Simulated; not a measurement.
**Strength of the C–Se bond: C3H5Se → C3H5 + Se**

Species: C3H5Se `C=CC[Se]`, doublet; C3H5 `[CH2]C=C`, doublet; Se atom, triplet. 

Shapes, held fixed at every level: PBE0-D4/def2-TZVP. Flexible molecules stand in one conformer, not always the lowest. Programs: an electronic-structure code. The zero-point and thermal change to 298 K, harmonic and unscaled (PBE0-D4/def2-TZVP), is -18.4 kJ/mol.

```
                level                    kind  ΔH(298 K) (kJ/mol) core time (sum over the molecules)
        HF/def2-TZVPP            Hartree–Fock               +43.5                                  –
    PBE-D4/def2-TZVPP                     GGA              +205.4                               33 s
 r2SCAN-D4/def2-TZVPP                meta-GGA              +180.4                               76 s
r2SCAN0-D4/def2-TZVPP           global hybrid              +170.7                               65 s
   wB97M-V/def2-TZVPP  range-separated hybrid              +192.7                            1.9 min
   wB97X-V/def2-TZVPP  range-separated hybrid              +199.4                               90 s
    B2PLYP/def2-TZVPP           double hybrid              +184.0                               52 s
```

B2PLYP/def2-TZVPP gives ΔH(298 K) = +184.0 kJ/mol; the levels span +43.5 to +205.4. The median of the levels is +184.0. Hartree–Fock misses the correlation of the pair that is broken and comes out low. No measured value is set beside it here. Spin contamination: C3H5 (⟨S²⟩ up to 0.95). Open shells run unrestricted unless RO is named. Relativity is left out for Se unless named. Correlated rows may include outer-core shells of Se, which these sets cover unevenly. Spin-orbit coupling lowers the free atoms by 11.3 kJ/mol; the thermal change holds that. Core time is wall time times threads, on shared x86 and Arm servers, and rough.

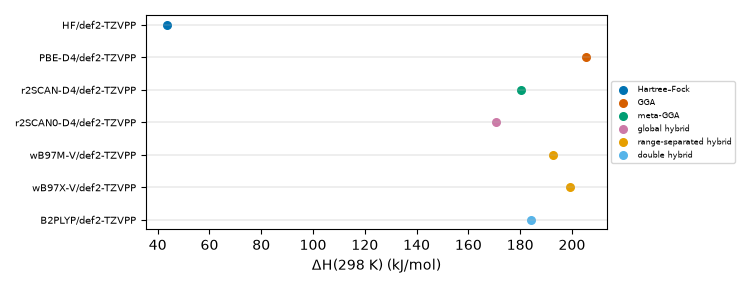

The values of the table, level by level.

Timing: 23 timed runs behind this (inputs of 8 to 9 atoms) needed 1.4 s to 7.9 min of wall time each (median 9 s), on 2 to 4 threads of Arm Neoverse V1 (where recorded). Of these: PBE-D4/def2-TZVPP single point (3 runs), 1.4 to 11 s each; r2SCAN-D4/def2-TZVPP single point (3 runs), 3 to 28 s each; wB97X-V/def2-TZVPP single point (3 runs), 4.7 to 32 s each; PBE0-D4/def2-TZVP vibrational analysis (2 runs), 70 s to 2.9 min each. This isn't a like-for-like benchmark. Some hosts were shared with other jobs. The program was a development build.
